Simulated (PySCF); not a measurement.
## Run report: C$_{4}$H$_{11}$BO$_{2}$, excited-state calculation

System: C$_{4}$H$_{11}$BO$_{2}$, SMILES CB(O)OC(C)C.
Method: TDDFT wB97X-D/def2-SVPD, vertical, gas phase, core orbitals frozen in the response (PySCF 2.14.0).

The geometry comes from this level: GFN2-xTB. It belongs to a series of runs on one base structure; here: wB97X-D/def2-SVPD; 6 states; level_shift 0.3.

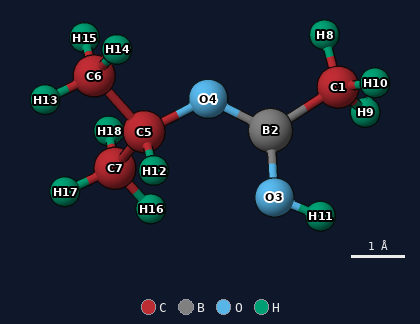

The structure as given in the input (ball-and-stick view, seen at a tilt; atoms are numbered from 1 in the order of the input). Bond lengths as drawn: B–C 1.60 Å, B–O 1.34 to 1.37 Å, C–C 1.53 Å, C–H 1.08 to 1.10 Å, C–O 1.42 Å and H–O 0.96 Å.

Input file:
```
{"job": {"kind": "uv", "xc": "wB97X-D", "basis": "def2-SVPD", "nstates": 6, "ntriplets": 5, "tda": false, "scf": {"level_shift": 0.3}}, "charge": 0, "multiplicity": 1}
C      2.745234    -0.588897     0.050628
B      1.347614     0.103964     0.399857
O      1.200237     0.962741     1.455461
O      0.296233    -0.174496    -0.388481
C     -1.005520     0.357677    -0.178998
C     -1.682979     0.504564    -1.538776
C     -1.792183    -0.572883     0.742136
H      2.666578    -1.215331    -0.831441
H      3.089651    -1.213442     0.872786
H      3.519760     0.152463    -0.135262
H      1.995557     1.132787     1.956450
H     -0.912942     1.341942     0.298960
H     -2.670064     0.942010    -1.416749
H     -1.088663     1.144387    -2.186072
H     -1.779504    -0.469982    -2.010131
H     -1.302865    -0.627714     1.711174
H     -2.805102    -0.202579     0.874943
H     -1.829802    -1.570895     0.311859
```

The first line tells a small driver script what to run in PySCF; the rest is the geometry in Å.

Run as:
```bash
OMP_NUM_THREADS=1 python <driver script> task.json out
```

Log:
```
final grid: 137552 points
cycle   1  E = -333.9660600216  dE =  9.046e-01  |g| = 8.707e-01  |ddm| = 6.138e+00
cycle   2  E = -334.0797303076  dE = -1.137e-01  |g| = 5.861e-01  |ddm| = 2.230e+00
cycle   3  E = -334.1357836291  dE = -5.605e-02  |g| = 1.036e-01  |ddm| = 6.812e-01
cycle   4  E = -334.1384466411  dE = -2.663e-03  |g| = 2.674e-02  |ddm| = 2.424e-01
cycle   5  E = -334.1387138989  dE = -2.673e-04  |g| = 9.071e-03  |ddm| = 7.433e-02
cycle   6  E = -334.1387520653  dE = -3.817e-05  |g| = 3.483e-03  |ddm| = 3.342e-02
cycle   7  E = -334.1387594395  dE = -7.374e-06  |g| = 1.429e-03  |ddm| = 1.662e-02
cycle   8  E = -334.1387609393  dE = -1.500e-06  |g| = 6.025e-04  |ddm| = 7.453e-03
cycle   9  E = -334.1387612582  dE = -3.189e-07  |g| = 2.275e-04  |ddm| = 3.853e-03
cycle  10  E = -334.1387613132  dE = -5.502e-08  |g| = 9.389e-05  |ddm| = 1.748e-03
cycle  11  E = -334.1387613230  dE = -9.804e-09  |g| = 4.025e-05  |ddm| = 7.763e-04
cycle  12  E = -334.1387613249  dE = -1.923e-09  |g| = 1.645e-05  |ddm| = 3.922e-04
cycle  13  E = -334.1387613253  dE = -3.232e-10  |g| = 7.136e-06  |ddm| = 1.788e-04
level shift removed, Fock matrix diagonalised once more
converged SCF energy = -334.1387613253

Static polarisability (au): isotropic 71.209, principal 63.261 68.144 82.221

Singlet excitations
state   eV       nm        f      main configurations
  1   8.0846    153.4   0.00054   H->L 0.84
  2   8.1854    151.5   0.03472   H-1->L 0.75, H-2->L 0.16
  3   8.7158    142.3   0.00818   H-1->L+4 0.43, H-1->L+3 0.21, H-1->L+5 0.10
  4   8.8102    140.7   0.03148   H-2->L 0.52, H-1->L 0.11, H-1->L+1 0.10
  5   8.9556    138.4   0.04197   H->L+1 0.37, H-3->L 0.28
  6   9.1588    135.4   0.17134   H->L+4 0.41, H->L+3 0.24, H->L+2 0.09

Triplet excitations (Tamm-Dancoff, eV): 7.9852 8.0209 8.0455 8.1571 8.6959
```

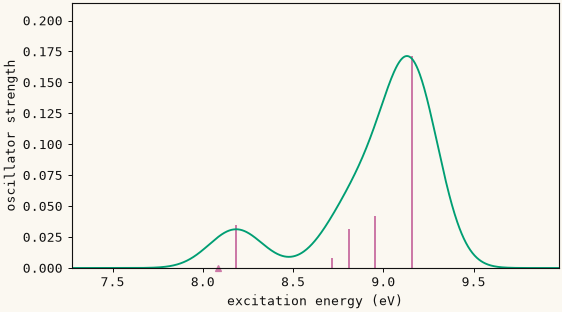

Computed excitations as sticks (degenerate states added up, dark ones marked on the axis), with a Gaussian envelope of 0.35 eV full width at half maximum, scaled to the tallest. Of the 6 states the lowest lies at 8.08 eV (f = 0.001); the strongest line is at 9.16 eV, or 135 nm (f = 0.171).

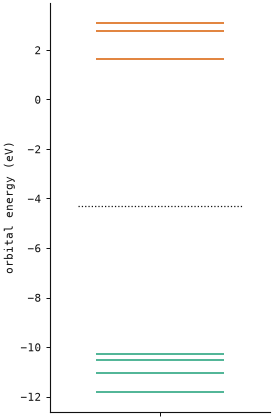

Orbital energies near the frontier; the dotted line parts filled from empty levels, and levels within 0.02 eV of each other stand side by side. Highest filled −10.28 eV, lowest empty 1.65 eV, 11.93 eV apart.

Key numbers:

- outcome: converged
- total energy: −334.138761 hartree
- HOMO: −10.28 eV
- LUMO: 1.65 eV
- dipole moment: 1.02 D
- mean polarisability: 71.21 a.u.
- lowest singlet excitation: 8.08 eV
- hardware: 1 CPU thread, shared host
- wall time: 63 s
- peak memory: 1.2 GiB

Notes:

Settings chosen away from the usual ones: wB97X-D/def2-SVPD; 6 states; level_shift 0.3.

Hardware: one thread of Arm Neoverse V2. The machine was shared with other jobs.
